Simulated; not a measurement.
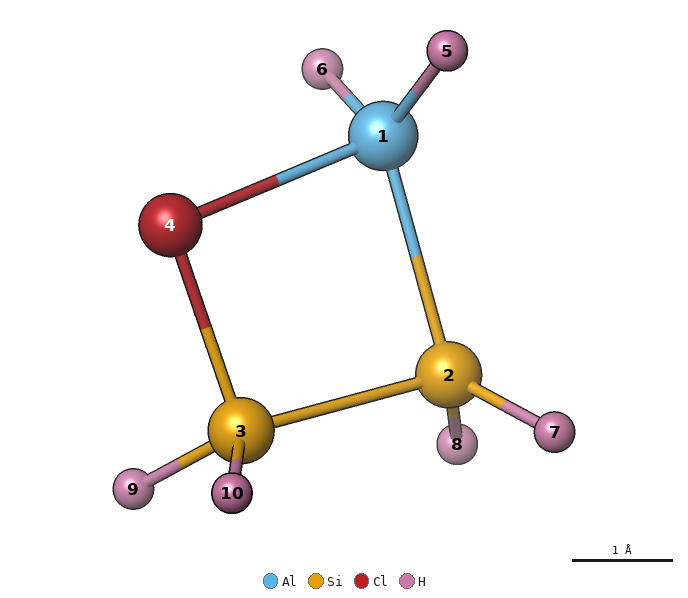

Orthographic view. Depth is shown by fading: the farther an atom, the more it takes the colour of the background. Computed geometry: PBE-D4/def2-SVP optimisation. No frequency run is at hand to confirm it as a minimum.

Give the geometry as a Z-matrix, atoms in numerical order, with these reference atoms: 2 to 1; 3 to 2, 1; 4 to 3, 2, 1; 5 to 1, 2, 3; 6 to 1, 5, 4; 7 to 2, 3, 4; 8 to 2, 7, 3; 9 to 3, 4, 1; 10 to 3, 9, 4.

```
Al 
Si   1   2.488
Si   2   2.350   1    88.1
Cl   3   2.206   2    97.2   1    -3.2
H    1   1.601   2   117.4   3   102.9
H    1   1.602   5   123.0   4   111.0
H    2   1.509   3   106.9   4   118.3
H    2   1.508   7   108.4   3  -115.3
H    3   1.505   4   103.0   1  -119.6
H    3   1.505   9   108.7   4   108.8
```

Time and hardware: the calculation behind this (10 atoms in its input) took 43 s of wall time on 2 threads of Arm Neoverse V2. The host was shared, so the time is rough. The program was a development build.
